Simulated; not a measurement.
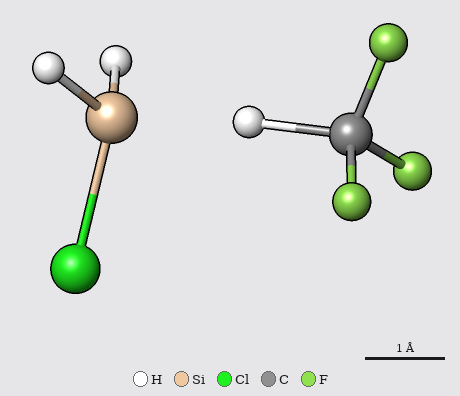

CH3ClF3Si (multiplicity 2), before the constrained relaxation. A ball-and-stick model, seen at a tilt.

The reaction that was planned forms H1–C4 and breaks H1–Si2 (atoms numbered from 1 in input order).

All numbers below come from UKS PBE0-D4/def2-SVP.

Input
```yaml
crystal:
  periodic: [false, false, false]
  atoms:
    - {symbol: H, position_ang: [-0.078800, 0.185700, 0.141000]}
    - {symbol: Si, position_ang: [0.689900, -1.523400, 0.077000]}
    - {symbol: Cl, position_ang: [0.825200, -1.894200, -1.888100]}
    - {symbol: C, position_ang: [-0.655200, 1.455200, 0.070600]}
    - {symbol: F, position_ang: [-1.903300, 1.366800, -0.394300]}
    - {symbol: F, position_ang: [-0.686900, 2.010500, 1.284600]}
    - {symbol: F, position_ang: [0.055600, 2.236900, -0.743500]}
    - {symbol: H, position_ang: [1.993500, -1.420000, 0.708600]}
    - {symbol: H, position_ang: [-0.240100, -2.417500, 0.744100]}
basis:
  gaussian: {orbitals: def2-SVP}
magnetization: {spin_polarized: true, initial_magnetization: 1}
hamiltonian: {xc: pbe0, dispersion: d4}
relax: {f_tol: 0.08, max_steps: 120, escape_saddle: false, constraints: [{distance: [0, 3]}, {distance: [0, 1]}]}
```

Predict the outcome.

Answer. The largest move after the best rigid fit is that of Cl3, 0.063 Å. By element the largest moves are Cl 0.063 Å, H 0.061 Å, Si 0.041 Å, C 0.040 Å, F 0.037 Å. Some distances before and after: Si2–Cl3 2.004 → 2.067 Å, Si2–H8 1.452 → 1.494 Å, C4–F5 1.335 → 1.321 Å, C4–F6 1.335 → 1.322 Å. Bond angles that change, for instance: H8–Si2–H9 114.8° → 111.5°, Cl3–Si2–H8 112.3° → 109.7°. The optimiser took 3 steps. The run took about 6 s of wall time on a shared GPU.

The structure at the end:

```xyz
9

H    -0.0942    0.2226    0.1611
Si    0.6729   -1.4866    0.0826
Cl    0.8429   -1.9408   -1.9268
C    -0.6710    1.4910    0.0768
F    -1.8992    1.3757   -0.3946
F    -0.7039    2.0423    1.2774
F     0.0505    2.2386   -0.7377
H     2.0279   -1.4664    0.7118
H    -0.2260   -2.4763    0.7495
```

The end point in the same view:

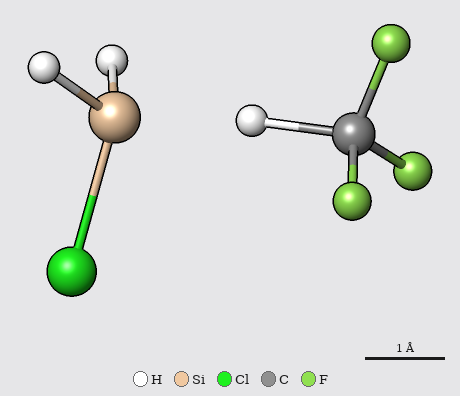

Hardware used: one NVIDIA H100 GPU, with 2 threads (processor not recorded). The GPU was shared, and the program was a development build.
